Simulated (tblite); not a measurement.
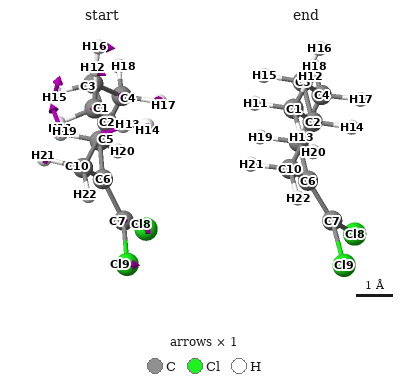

The structure of C$_{8}$H$_{12}$Cl$_{2}$ before (left) and after (right) a relaxation, at one scale. The purple arrows give the displacements, at their true length.

The picture is a ball-and-stick view, seen from a free direction.

Computed with tblite 0.8.0, GFN2-xTB geometry optimisation, gas phase. 

### Describe what moved and what it gained.

The atom that moves furthest after the best rigid fit is H13 (0.80 Å). By element the largest moves are H 0.80 Å, Cl 0.37 Å, C 0.16 Å. Near-neighbour distances that change, for instance: C1–H13 1.131 → 1.087 Å, C4–H18 1.122 → 1.091 Å, C4–C5 1.505 → 1.531 Å, C6–C10 1.474 → 1.499 Å. Bond angles that change, for instance: Cl8–C7–Cl9 123.0° → 112.2°, H15–C3–H16 115.0° → 107.7°, C6–C7–Cl9 117.2° → 123.9°. Among other motions, torsion angles change about C1–C2 by about 30°, C2–C3 by about 20°. The energy falls by 19.8 kcal/mol in 86 geometry steps. Cost: 1 s on 1 thread of INTEL(R) XEON(R) PLATINUM 8581C CPU @ 2.10GHz (shared host).

Hardware: one thread of Intel Xeon Platinum 8581C. The machine was shared with other jobs.
